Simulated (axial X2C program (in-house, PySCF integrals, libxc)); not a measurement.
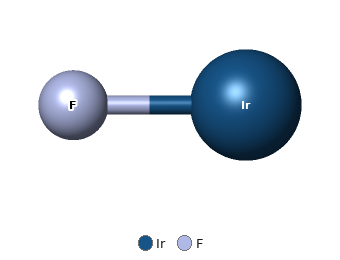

Fig. 1: The molecule at the reference distance of 1.817 Å.

Relativistic diatomic calculation for IrF⁺

IrF⁺, single determinant with Ω = 9/2. Computed at this level: PW91, two-component X2C with atomic mean-field Coulomb and Gaunt terms, Ir dyall-cv3z, F dyall-av3z (cores contracted) (axial X2C program (in-house, PySCF integrals, libxc)).

## Output
```
two-component X2C + atomic mean field  PW91
basis functions 232  fitting functions 1155  grid points 5075
iter        total energy     max residual
   1     -17931.826841814     3.41e-01
   2     -17931.831946479     2.23e-01
   3     -17931.834825594     7.11e-02
   4     -17931.834866161     3.05e-02
   5     -17931.835259464     1.06e-02
   6     -17931.835279011     5.12e-03
   7     -17931.835283408     2.30e-04
   8     -17931.835283566     5.84e-04
   9     -17931.835283658     3.47e-05
  10     -17931.835283661     2.39e-05
  11     -17931.835283662     4.36e-06
converged
one-electron -24944.34866855  Coulomb 7191.76751612  exact exchange 0.00000000  xc functional -364.94227785  nuclear repulsion 201.82708155  atomic mean-field constant -16.13893494
```

## The points of the curve

```csv
R (Å),E (hartree),"dipole (D; origin at the first atom, positive when the second is positive)",highest filled (eV),lowest empty (eV)
1.708,−17931.824911,−1.18,−13.47,−13.44
1.762,−17931.832578,−1.36,−13.59,−13.45
1.817,−17931.835284,−1.53,−13.70,−13.47
1.881,−17931.833882,−1.71,−13.80,−13.49
1.944,−17931.829030,−1.86,−13.88,−13.51
```

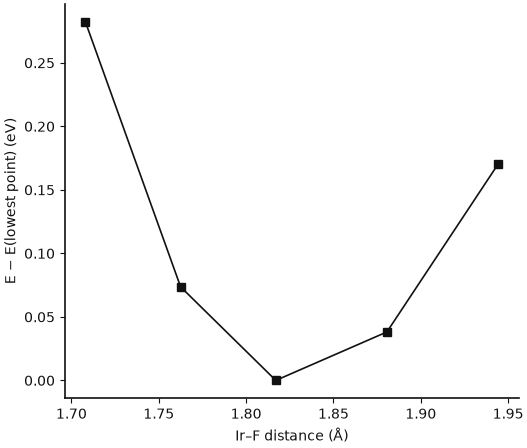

Fig. 2: Energy at 5 bond lengths, for one set of occupations held fixed; the line joins the points. A polynomial of degree 3 through 5 points gives rₑ = 1.828 Å, ωₑ = 703.0 cm⁻¹ and Bₑ = 0.2918 cm⁻¹. The minimum lies 4.11 eV below Ir⁺ + F, each computed as one determinant at the same level.

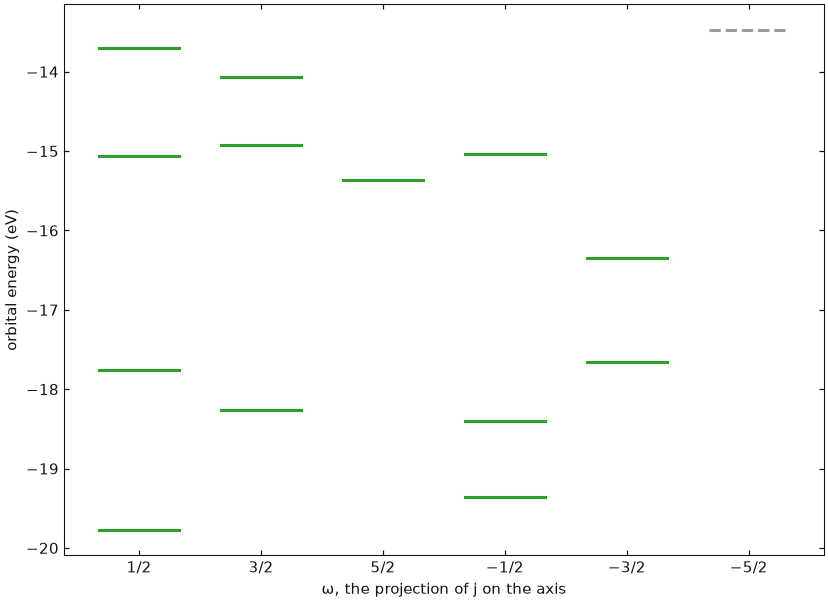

Fig. 3: Orbital energies near the frontier at 1.82 Å, filled (solid) and empty (dashed). The highest filled spinor (1/2; 66 % Ir d, 20 % F p) lies at −13.70 eV, the lowest empty one (−5/2; 100 % Ir d) at −13.47 eV.

## Input file
```
{"zs": [77, 9], "q": 1, "bas": ["dyall-cv3z", "dyall-av3z"], "levels": ["PBE0", "HF", "PW91"], "cc": true, "r0": 1.86, "thr": -2.0, "nmax": 90, "npts": 10, "nst": 2, "ntry": 6}
```

The line is the task of a batch: nuclear charges, charge, bases, the levels to run, a first guess of the distance and further settings. This report covers PW91 with spin-orbit coupling. The log is that of the reference distance 1.817 Å.

The run was one of a batch that the task file lists, launched with:
```bash
python <driver script> task.json out
```

## Results in brief

- outcome: converged
- bond length rₑ: 1.828 Å
- ωₑ: 703.0 cm⁻¹
- energy at the minimum: −17931.83535 hartree
- depth below the fragments: 4.11 eV
- hardware: 1 thread of Arm Neoverse V1, 24 GiB of memory available, shared host
- wall time: 7.1 s
- peak memory: 1 GiB

## Notes

Limits: 5 of the 10 points asked for were kept.
